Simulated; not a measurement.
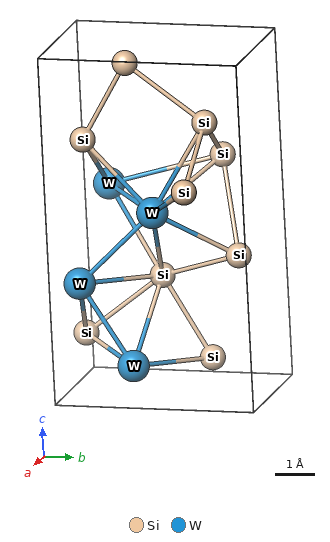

Figure 1. The starting structure (ball-and-stick view of the cell of the calculation, seen slightly off an axis).

Run report: WSi2, geometry relaxation (part 1 of 2)

- system: WSi2 (P1, 12 atoms in the cell)
- method: DFT PBE, scalar-relativistic, plane waves, PAW

The structure was made by a generator, so it may or may not be a known phase. The run did not end well.

What the program printed
```
Engine: dft, x86_64-unknown-linux-gnu
Pseudopotentials: kind: paw
Pseudopotential: Si, paw, valence charge 4, recommended cutoff 420 eV (normal), Si.paw
Pseudopotential: W, paw, valence charge 14, recommended cutoff 420 eV (normal), W.paw
Functional definition: PBE
  parameter kappa = 0.804
  parameter beta = 0.06672455060314922
  exchange = pbe_x(kappa = kappa, mu = beta*pi^2/3)
  correlation = pbe_c(beta = beta)
Crystal: 12 atoms, lattice volume = 212.858 Å³
Basis set: ecut = 420 eV, 4163 PW (Γ), exchange–correlation on 54×80×144 points (8 copies of the dense FFT grid, shifted against one another)
Bands: 56, of which v1, the nominal top of the filled ones, is band 44 counted from 1 (43 counted from 0)
Symmetry: 1 space group operations
Space group: P1 (ITA 1), of the structure as read, at distance tolerance 6.0e-5 Å
k-points: 20 of 32 (time reversal used)
Non-local potential: Si, projectors of the file, l = 0: 2, l = 1: 2, l = 2: 2
Non-local potential: W, projectors of the file, l = 0: 3, l = 1: 2, l = 2: 2, l = 3: 1
PAW form: soft (Blöchl's): semilocal exchange-correlation on the pseudo side does not see the compensation charge
PAW one-centre angular grid: Si, 110 points (default); XC on 64 Gauss nodes
PAW one-centre angular grid: W, 590 points (default); XC on 64 Gauss nodes
Initial density: superposition of atomic densities (neutral atoms: chi_scale 0, normalization atom), corrected by the library's trained network
Initial wavefunctions: pseudopotential atomic-orbital guess
Functional: x = pbe(κ = 0.804, μ = 0.2195149727645171), c = pbe(β = 0.06672455060314922)
SCF iter   1: F=—  HF=-46620.957853 eV  |F-HF|=—  |Δ(HF+E_count)|=         —  Δρ=6.71e-3  dr2=1.39e-1  ethr=1.77e-3  ⟨swp⟩=7.9  Hψ=5209  notcnv=0
preconditioner: auto → Kerker (q_TF=auto, 2.355 Å⁻¹)  [metal: Δε(μ)=0.057 eV  Ē_g=6.145 eV  σ=0.100 eV  W_gap=0.30  n_scr=52 (ndim 8)  ℏωp=19.0 eV  f_vac=0.009  D(μ)=7.00/eV (n_scr^D=56)]
SCF iter   2: F=—  HF=-46620.949067 eV  |F-HF|=—  |Δ(HF+E_count)|=   8.79e-3  Δρ=3.72e-3  dr2=3.97e-2  ethr=1.58e-4  ⟨swp⟩=1.0  Hψ=1300  notcnv=0
SCF iter   3: F=—  HF=-46620.945887 eV  |F-HF|=—  |Δ(HF+E_count)|=   3.18e-3  Δρ=5.16e-4  dr2=6.60e-4  ethr=4.51e-5  ⟨swp⟩=2.4  Hψ=1480  notcnv=0
SCF iter   4: F=—  HF=-46620.945918 eV  |F-HF|=—  |Δ(HF+E_count)|=   3.08e-5  Δρ=1.57e-4  dr2=6.37e-5  ethr=7.50e-7  ⟨swp⟩=2.3  Hψ=1622  notcnv=0
SCF iter   5: F=—  HF=-46620.946035 eV  |F-HF|=—  |Δ(HF+E_count)|=   1.18e-4  Δρ=3.97e-5  dr2=6.82e-6  ethr=7.24e-8  ⟨swp⟩=2.2  Hψ=1550  notcnv=0
SCF iter   6: F=—  HF=-46620.946037 eV  |F-HF|=—  |Δ(HF+E_count)|=   1.79e-6  Δρ=1.37e-5  dr2=1.05e-6  ethr=7.75e-9  ⟨swp⟩=2.0  Hψ=1448  notcnv=0
SCF iter   7: F=—  HF=-46620.946037 eV  |F-HF|=—  |Δ(HF+E_count)|=   2.01e-7  Δρ=4.49e-6  dr2=2.03e-7  ethr=1.20e-9  ⟨swp⟩=2.0  Hψ=1429  notcnv=0
SCF iter   8: F=-46620.946037 eV  HF=-46620.946037 eV  |F-HF|=1.37e-9  |Δ(HF+E_count)|=   2.75e-8  Δρ=1.69e-6  dr2=1.81e-8  ethr=1.14e-10  ⟨swp⟩=12.4  Hψ=4679  notcnv=0
SCF 1 converged in 8 iterations: F = -46620.946037 eV  dr2 = 1.81e-8
  greatest PAW one-centre occupation: 1.000 electrons in one spin orbital (limit 2), on the W atom at site 10 (counted from 0), in its partial waves of l = 0
relax step   1: F+E_penalty+E_count = -46620.94603736 eV  Δ(F+E_penalty+E_count) = +0.000e0 eV  max|allowed force component| = 1.490e-1 eV/Å  Δτ_max = 0.0000 Å  P = -0.066 GPa  Ω = 212.858 Å³  (8 SCF iters, dr2 threshold 1.00e-7 eV, accepted)
Crystal: 12 atoms, lattice volume = 212.471 Å³
Basis set: ecut = 420 eV, 4155 PW (Γ), exchange–correlation on 54×80×144 points (8 copies of the dense FFT grid, shifted against one another)
Initial density: handed on by an earlier stage of this run
Initial wavefunctions: those handed on with the density
iter 1 solved again at ethr=8.10e-6 eV; its pass at ethr=3.10e-3 eV (dr2=7.13e-3 eV) is discarded
SCF iter   1: F=—  HF=-46620.957735 eV  |F-HF|=—  |Δ(HF+E_count)|=         —  Δρ=1.94e-3  dr2=7.40e-3  ethr=8.10e-6  ⟨swp⟩=2.1  Hψ=5131  notcnv=0
preconditioner: auto → Kerker (q_TF=auto, 2.356 Å⁻¹)  [metal: Δε(μ)=0.017 eV  Ē_g=6.149 eV  σ=0.100 eV  W_gap=0.09  n_scr=52 (ndim 8)  ℏωp=19.1 eV  f_vac=0.008  D(μ)=6.95/eV (n_scr^D=54)]
SCF iter   2: F=—  HF=-46620.956872 eV  |F-HF|=—  |Δ(HF+E_count)|=   8.63e-4  Δρ=1.09e-3  dr2=2.32e-3  ethr=8.10e-6  ⟨swp⟩=1.0  Hψ=1120  notcnv=0
SCF iter   3: F=—  HF=-46620.956468 eV  |F-HF|=—  |Δ(HF+E_count)|=   4.04e-4  Δρ=9.17e-5  dr2=2.30e-5  ethr=2.64e-6  ⟨swp⟩=2.7  Hψ=1672  notcnv=0
SCF iter   4: F=—  HF=-46620.956565 eV  |F-HF|=—  |Δ(HF+E_count)|=   9.74e-5  Δρ=2.43e-5  dr2=2.05e-6  ethr=2.62e-8  ⟨swp⟩=2.1  Hψ=1672  notcnv=0
iter 5 did not close the SCF: its close was put off for the readings that it lacked (scf_convergence_deferred on its scf_iter line)
SCF iter   5: F=-46620.956565 eV  HF=-46620.956565 eV  |F-HF|=5.70e-9  |Δ(HF+E_count)|=   2.83e-7  Δρ=7.37e-6  dr2=2.80e-7  ethr=2.33e-9  ⟨swp⟩=2.5  Hψ=1821  notcnv=0
SCF iter   6: F=-46620.956566 eV  HF=-46620.956566 eV  |F-HF|=6.36e-9  |Δ(HF+E_count)|=   7.25e-8  Δρ=2.77e-6  dr2=5.76e-8  ethr=3.18e-10  ⟨swp⟩=6.0  Hψ=4310  notcnv=0
SCF 2 converged in 6 iterations: F = -46620.956566 eV  dr2 = 5.76e-8
  greatest PAW one-centre occupation: 1.000 electrons in one spin orbital (limit 2), on the W atom at site 8 (counted from 0), in its partial waves of l = 0
relax step   2: F+E_penalty+E_count = -46620.95656553 eV  Δ(F+E_penalty+E_count) = -1.053e-2 eV  max|allowed force component| = 1.176e-1 eV/Å  Δτ_max = 0.0247 Å  P = -0.017 GPa  Ω = 212.471 Å³  energy of the carried Pulay correction = +8.531e-5 eV  (6 SCF iters, dr2 threshold 1.20e-6 eV, accepted)
Crystal: 12 atoms, lattice volume = 212.194 Å³
Basis set: ecut = 420 eV, 4149 PW (Γ), exchange–correlation on 54×80×144 points (8 copies of the dense FFT grid, shifted against one another)
iter 1 solved again at ethr=9.64e-6 eV; its pass at ethr=3.10e-3 eV (dr2=8.48e-3 eV) is discarded
SCF iter   1: F=—  HF=-46620.965862 eV  |F-HF|=—  |Δ(HF+E_count)|=         —  Δρ=2.09e-3  dr2=8.91e-3  ethr=9.64e-6  ⟨swp⟩=3.1  Hψ=5620  notcnv=0
preconditioner: auto → Kerker (q_TF=auto, 2.356 Å⁻¹)  [metal: Δε(μ)=0.042 eV  Ē_g=6.151 eV  σ=0.100 eV  W_gap=0.23  n_scr=52 (ndim 8)  ℏωp=19.1 eV  f_vac=0.008  D(μ)=6.76/eV (n_scr^D=52)]
SCF iter   2: F=—  HF=-46620.964845 eV  |F-HF|=—  |Δ(HF+E_count)|=   1.02e-3  Δρ=1.23e-3  dr2=3.34e-3  ethr=9.64e-6  ⟨swp⟩=1.0  Hψ=1120  notcnv=0
SCF iter   3: F=—  HF=-46620.964307 eV  |F-HF|=—  |Δ(HF+E_count)|=   5.37e-4  Δρ=1.15e-4  dr2=3.54e-5  ethr=3.80e-6  ⟨swp⟩=2.2  Hψ=1569  notcnv=0
SCF iter   4: F=—  HF=-46620.964408 eV  |F-HF|=—  |Δ(HF+E_count)|=   1.01e-4  Δρ=3.49e-5  dr2=8.18e-6  ethr=4.02e-8  ⟨swp⟩=2.1  Hψ=1717  notcnv=0
SCF iter   5: F=—  HF=-46620.964409 eV  |F-HF|=—  |Δ(HF+E_count)|=   1.34e-7  Δρ=1.19e-5  dr2=1.08e-6  ethr=9.30e-9  ⟨swp⟩=2.0  Hψ=1549  notcnv=0
SCF iter   6: F=-46620.964409 eV  HF=-46620.964409 eV  |F-HF|=4.91e-8  |Δ(HF+E_count)|=   2.57e-7  Δρ=5.18e-6  dr2=1.81e-7  ethr=9.82e-10  ⟨swp⟩=8.4  Hψ=4388  notcnv=0
SCF 3 converged in 6 iterations: F = -46620.964409 eV  dr2 = 1.81e-7
relax step   3: F+E_penalty+E_count = -46620.96440883 eV  Δ(F+E_penalty+E_count) = -7.843e-3 eV  max|allowed force component| = 9.291e-2 eV/Å  Δτ_max = 0.0314 Å  P = +0.054 GPa  Ω = 212.194 Å³  energy of the carried Pulay correction = +1.464e-4 eV  (6 SCF iters, dr2 threshold 8.64e-7 eV, accepted)
Crystal: 12 atoms, lattice volume = 211.461 Å³
Basis set: ecut = 420 eV, 4127 PW (Γ), exchange–correlation on 54×80×144 points (8 copies of the dense FFT grid, shifted against one another)
iter 1 solved again at ethr=1.01e-4 eV; its pass at ethr=3.10e-3 eV (dr2=8.90e-2 eV) is discarded
SCF iter   1: F=—  HF=-46621.003750 eV  |F-HF|=—  |Δ(HF+E_count)|=         —  Δρ=6.49e-3  dr2=9.84e-2  ethr=1.01e-4  ⟨swp⟩=1.2  Hψ=5336  notcnv=0
preconditioner: auto → Kerker (q_TF=auto, 2.357 Å⁻¹)  [metal: Δε(μ)=0.060 eV  Ē_g=6.158 eV  σ=0.100 eV  W_gap=0.33  n_scr=52 (ndim 8)  ℏωp=19.1 eV  f_vac=0.006  D(μ)=5.53/eV (n_scr^D=36)]
SCF iter   2: F=—  HF=-46620.993535 eV  |F-HF|=—  |Δ(HF+E_count)|=   1.02e-2  Δρ=3.78e-3  dr2=3.45e-2  ethr=1.01e-4  ⟨swp⟩=1.0  Hψ=1120  notcnv=0
SCF iter   3: F=—  HF=-46620.988110 eV  |F-HF|=—  |Δ(HF+E_count)|=   5.43e-3  Δρ=3.64e-4  dr2=5.70e-4  ethr=3.92e-5  ⟨swp⟩=2.5  Hψ=1594  notcnv=0
SCF iter   4: F=—  HF=-46620.988070 eV  |F-HF|=—  |Δ(HF+E_count)|=   3.93e-5  Δρ=1.17e-4  dr2=9.76e-5  ethr=6.48e-7  ⟨swp⟩=2.3  Hψ=1659  notcnv=0
SCF iter   5: F=—  HF=-46620.988183 eV  |F-HF|=—  |Δ(HF+E_count)|=   1.12e-4  Δρ=4.19e-5  dr2=9.57e-6  ethr=1.11e-7  ⟨swp⟩=2.3  Hψ=1622  notcnv=0
SCF iter   6: F=—  HF=-46620.988186 eV  |F-HF|=—  |Δ(HF+E_count)|=   3.67e-6  Δρ=1.45e-5  dr2=1.35e-6  ethr=1.09e-8  ⟨swp⟩=2.0  Hψ=1593  notcnv=0
SCF iter   7: F=-46620.988188 eV  HF=-46620.988187 eV  |F-HF|=1.10e-7  |Δ(HF+E_count)|=   1.07e-6  Δρ=5.14e-6  dr2=1.12e-7  ethr=6.13e-10  ⟨swp⟩=9.4  Hψ=5043  notcnv=0
SCF 4 converged in 7 iterations: F = -46620.988188 eV  dr2 = 1.12e-7
relax step   4: F+E_penalty+E_count = -46620.98818754 eV  Δ(F+E_penalty+E_count) = -2.378e-2 eV  max|allowed force component| = 1.706e-1 eV/Å  Δτ_max = 0.1037 Å  P = +0.149 GPa  Ω = 211.461 Å³  energy of the carried Pulay correction = +3.085e-4 eV  (7 SCF iters, dr2 threshold 5.39e-7 eV, accepted)
Crystal: 12 atoms, lattice volume = 210.332 Å³
Basis set: ecut = 420 eV, 4111 PW (Γ), exchange–correlation on 54×80×144 points (8 copies of the dense FFT grid, shifted against one another)
iter 1 solved again at ethr=3.34e-4 eV; its pass at ethr=3.10e-3 eV (dr2=2.94e-1 eV) is discarded
SCF iter   1: F=—  HF=-46621.071473 eV  |F-HF|=—  |Δ(HF+E_count)|=         —  Δρ=1.05e-2  dr2=3.27e-1  ethr=3.34e-4  ⟨swp⟩=1.0  Hψ=5617  notcnv=0
eigensolver tolerance schedule calibrated: the retry pair's looser diagonalisation under-reported the residual by θ = 0.10 (0.10/decade); ethr = c·dr2/N_el runs at the constant in force after the calibration composes with the one it found (an armed cap, an earlier calibration), c = 9.3e-2
preconditioner: auto → Kerker (q_TF=auto, 2.360 Å⁻¹)  [metal: Δε(μ)=0.054 eV  Ē_g=6.173 eV  σ=0.100 eV  W_gap=0.29  n_scr=52 (ndim 8)  ℏωp=19.2 eV  f_vac=0.003  D(μ)=4.47/eV (n_scr^D=26)]
SCF iter   2: F=—  HF=-46621.035913 eV  |F-HF|=—  |Δ(HF+E_count)|=   3.56e-2  Δρ=6.08e-3  dr2=1.10e-1  ethr=3.34e-4  ⟨swp⟩=1.0  Hψ=1120  notcnv=0
SCF iter   3: F=—  HF=-46621.017898 eV  |F-HF|=—  |Δ(HF+E_count)|=   1.80e-2  Δρ=5.99e-4  dr2=1.58e-3  ethr=1.16e-4  ⟨swp⟩=2.2  Hψ=1461  notcnv=0
SCF iter   4: F=—  HF=-46621.017843 eV  |F-HF|=—  |Δ(HF+E_count)|=   5.52e-5  Δρ=1.78e-4  dr2=2.10e-4  ethr=1.66e-6  ⟨swp⟩=2.0  Hψ=1660  notcnv=0
SCF iter   5: F=—  HF=-46621.017942 eV  |F-HF|=—  |Δ(HF+E_count)|=   9.92e-5  Δρ=6.04e-5  dr2=2.08e-5  ethr=2.21e-7  ⟨swp⟩=2.2  Hψ=1555  notcnv=0
SCF iter   6: F=—  HF=-46621.017948 eV  |F-HF|=—  |Δ(HF+E_count)|=   5.83e-6  Δρ=2.27e-5  dr2=3.03e-6  ethr=2.19e-8  ⟨swp⟩=2.0  Hψ=1547  notcnv=0
SCF iter   7: F=-46621.017950 eV  HF=-46621.017950 eV  |F-HF|=1.93e-7  |Δ(HF+E_count)|=   2.02e-6  Δρ=6.96e-6  dr2=2.12e-7  ethr=1.26e-9  ⟨swp⟩=9.6  Hψ=4989  notcnv=0
SCF 5 converged in 7 iterations: F = -46621.017950 eV  dr2 = 2.12e-7
relax step   5: F+E_penalty+E_count = -46621.01794986 eV  Δ(F+E_penalty+E_count) = -2.976e-2 eV  max|allowed force component| = 3.453e-1 eV/Å  Δτ_max = 0.1958 Å  P = +0.293 GPa  Ω = 210.332 Å³  energy of the carried Pulay correction = +5.594e-4 eV  (7 SCF iters, dr2 threshold 1.20e-6 eV, accepted)
Crystal: 12 atoms, lattice volume = 211.500 Å³
Basis set: ecut = 420 eV, 4137 PW (Γ), exchange–correlation on 54×80×144 points (8 copies of the dense FFT grid, shifted against one another)
iter 1 solved again at ethr=1.29e-3 eV; its pass at ethr=3.10e-3 eV (dr2=1.13e0 eV) is discarded
SCF iter   1: F=—  HF=-46620.860574 eV  |F-HF|=—  |Δ(HF+E_count)|=         —  Δρ=1.71e-2  dr2=1.15e0  ethr=1.29e-3  ⟨swp⟩=1.0  Hψ=5905  notcnv=0
preconditioner: auto → Kerker (q_TF=auto, 2.357 Å⁻¹)  [metal: Δε(μ)=0.016 eV  Ē_g=6.157 eV  σ=0.100 eV  W_gap=0.09  n_scr=50 (ndim 8)  ℏωp=19.1 eV  f_vac=0.001  D(μ)=7.73/eV (n_scr^D=58)]
SCF iter   2: F=—  HF=-46620.747249 eV  |F-HF|=—  |Δ(HF+E_count)|=   1.13e-1  Δρ=9.53e-3  dr2=3.55e-1  ethr=1.29e-3  ⟨swp⟩=1.0  Hψ=1120  notcnv=0
SCF iter   3: F=—  HF=-46620.693138 eV  |F-HF|=—  |Δ(HF+E_count)|=   5.41e-2  Δρ=9.72e-4  dr2=5.35e-3  ethr=4.03e-4  ⟨swp⟩=2.8  Hψ=1697  notcnv=0
SCF iter   4: F=—  HF=-46620.692791 eV  |F-HF|=—  |Δ(HF+E_count)|=   3.47e-4  Δρ=2.80e-4  dr2=5.52e-4  ethr=6.08e-6  ⟨swp⟩=2.4  Hψ=1623  notcnv=0
SCF iter   5: F=—  HF=-46620.692882 eV  |F-HF|=—  |Δ(HF+E_count)|=   9.10e-5  Δρ=8.02e-5  dr2=5.17e-5  ethr=6.27e-7  ⟨swp⟩=1.6  Hψ=1265  notcnv=0
SCF iter   6: F=—  HF=-46620.692885 eV  |F-HF|=—  |Δ(HF+E_count)|=   3.20e-6  Δρ=3.15e-5  dr2=6.06e-6  ethr=5.88e-8  ⟨swp⟩=2.2  Hψ=1583  notcnv=0
SCF iter   7: F=-46620.692887 eV  HF=-46620.692887 eV  |F-HF|=1.17e-7  |Δ(HF+E_count)|=   1.86e-6  Δρ=8.76e-6  dr2=3.65e-7  ethr=1.36e-9  ⟨swp⟩=9.8  Hψ=5201  notcnv=0
SCF 6 converged in 7 iterations: F = -46620.692887 eV  dr2 = 3.65e-7
relax step   6: F+E_penalty+E_count = -46620.69288708 eV  Δ(F+E_penalty+E_count) = +3.251e-1 eV  max|allowed force component| = 1.261e0 eV/Å  Δτ_max = 0.1979 Å  P = +0.047 GPa  Ω = 211.500 Å³  energy of the carried Pulay correction = +3.000e-4 eV  (7 SCF iters, dr2 threshold 1.20e-6 eV, rejected (line search))
Crystal: 12 atoms, lattice volume = 211.074 Å³
Basis set: ecut = 420 eV, 4133 PW (Γ), exchange–correlation on 54×80×144 points (8 copies of the dense FFT grid, shifted against one another)
iter 1 solved again at ethr=9.95e-4 eV; its pass at ethr=3.10e-3 eV (dr2=8.76e-1 eV) is discarded
SCF iter   1: F=—  HF=-46621.188342 eV  |F-HF|=—  |Δ(HF+E_count)|=         —  Δρ=1.50e-2  dr2=8.75e-1  ethr=9.95e-4  ⟨swp⟩=1.0  Hψ=6286  notcnv=0
preconditioner: auto → Kerker (q_TF=auto, 2.358 Å⁻¹)  [metal: Δε(μ)=0.070 eV  Ē_g=6.163 eV  σ=0.100 eV  W_gap=0.34  n_scr=52 (ndim 8)  ℏωp=19.1 eV  f_vac=0.004  D(μ)=5.17/eV (n_scr^D=36)]
SCF iter   2: F=—  HF=-46621.096040 eV  |F-HF|=—  |Δ(HF+E_count)|=   9.23e-2  Δρ=8.44e-3  dr2=2.96e-1  ethr=9.94e-4  ⟨swp⟩=1.0  Hψ=1120  notcnv=0
SCF iter   3: F=—  HF=-46621.050674 eV  |F-HF|=—  |Δ(HF+E_count)|=   4.54e-2  Δρ=8.55e-4  dr2=5.30e-3  ethr=3.36e-4  ⟨swp⟩=2.2  Hψ=1651  notcnv=0
SCF iter   4: F=—  HF=-46621.050806 eV  |F-HF|=—  |Δ(HF+E_count)|=   1.32e-4  Δρ=2.79e-4  dr2=6.10e-4  ethr=6.02e-6  ⟨swp⟩=2.2  Hψ=1548  notcnv=0
SCF iter   5: F=—  HF=-46621.050781 eV  |F-HF|=—  |Δ(HF+E_count)|=   2.52e-5  Δρ=9.30e-5  dr2=7.67e-5  ethr=6.93e-7  ⟨swp⟩=1.7  Hψ=1271  notcnv=0
SCF iter   6: F=—  HF=-46621.050768 eV  |F-HF|=—  |Δ(HF+E_count)|=   1.31e-5  Δρ=3.84e-5  dr2=7.95e-6  ethr=8.71e-8  ⟨swp⟩=2.2  Hψ=1541  notcnv=0
SCF iter   7: F=—  HF=-46621.050893 eV  |F-HF|=—  |Δ(HF+E_count)|=   1.25e-4  Δρ=9.03e-6  dr2=3.46e-7  ethr=9.03e-9  ⟨swp⟩=2.0  Hψ=1677  notcnv=0
SCF iter   8: F=—  HF=-46621.050893 eV  |F-HF|=—  |Δ(HF+E_count)|=   3.29e-7  Δρ=2.95e-6  dr2=3.74e-8  ethr=3.94e-10  ⟨swp⟩=2.0  Hψ=1689  notcnv=0
```

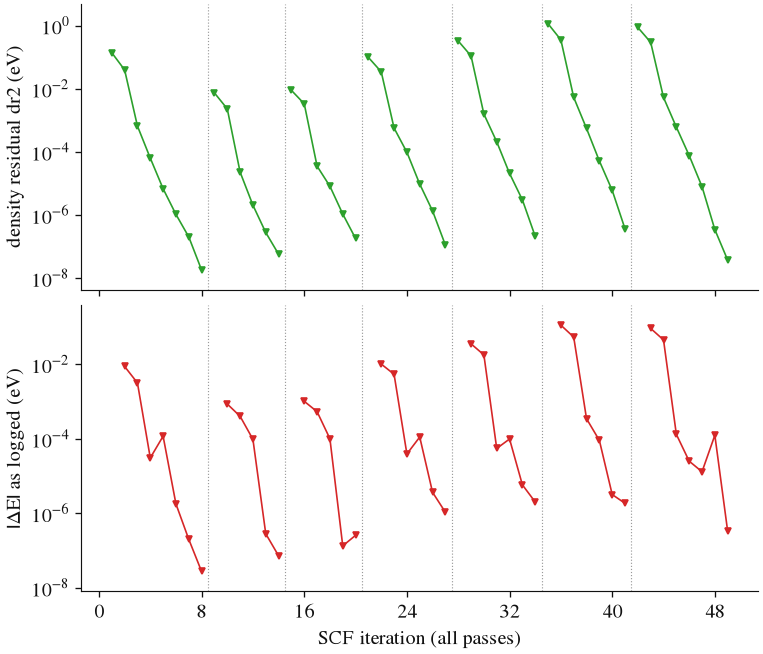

Figure 2. Convergence of the self-consistent field: density residual dr2 and size of the energy change against the SCF iteration. Dotted lines part the SCF passes that the log prints in full.

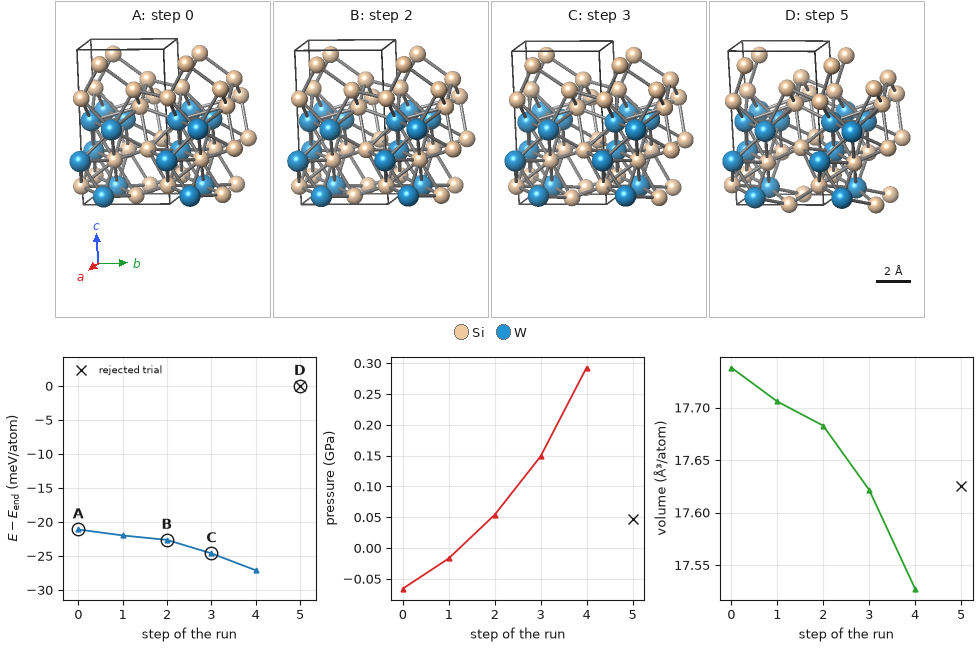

Figure 3. Frames of the relaxation (ball-and-stick view of the cell of the calculation, repeated 2 × 2 × 1, seen slightly off an axis) above the curves, on which the letters mark them (the first geometry is step 0 here and step 1 in the log).

Run time: the PBE cell relaxation behind this (12 atoms in its input) was stopped at its time limit after 56 s of wall time on one thread of AMD EPYC 9R45 (Zen 5), with a peak memory of 0.53 GiB. Command: `dft run input.yaml --threads 1 --pin off --max-ram 2560MiB --backend cpu --events-out ev --progress --plain --runs-dir out`. The host was shared with other jobs. The program was a development build.
